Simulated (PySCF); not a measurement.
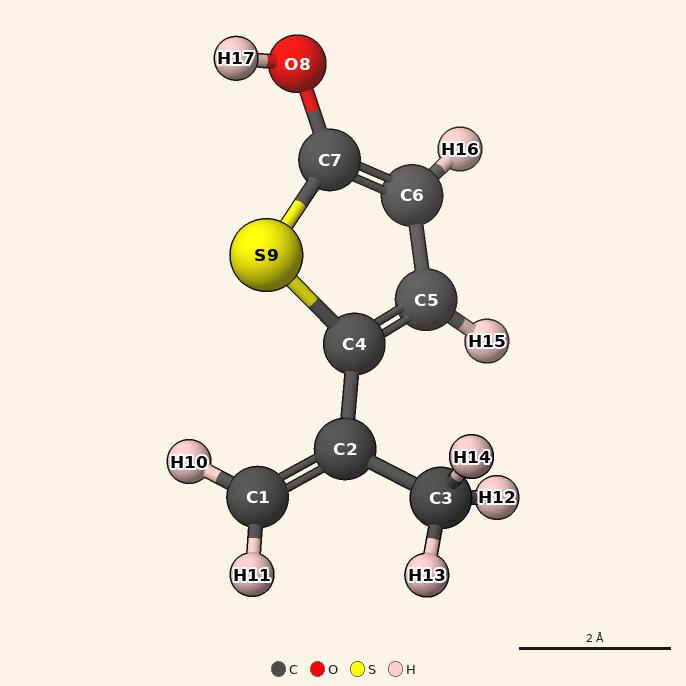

The atoms are numbered. Geometry: an image of a reaction path computed with GFN2-xTB, not a minimum.

What is the geometry at O8?

O8 has 2 neighbours (C7 at 1.35, H17 at 0.96 Å); the arrangement is bent.

Describe the coordination of atom 5.

C5 has 3 neighbours (C4 at 1.36, C6 at 1.41, H15 at 1.08 Å); the arrangement is trigonal planar.

How are the neighbours of atom 6 arranged?

C6 has 3 neighbours (C5 at 1.41, C7 at 1.36, H16 at 1.07 Å); the arrangement is trigonal planar.

Describe the coordination of atom 4.

C4 has 3 neighbours (C2 at 1.46, C5 at 1.36, S9 at 1.75 Å); the arrangement is trigonal planar.

What is the dihedral angle S9–C4–C5–C6?

1° in size, that is syn (eclipsed).

Time and hardware: the PBE0/pcSseg-1 NMR shielding run behind this (17 atoms in its input) took 87 s (wall time) on one thread (processor not recorded).
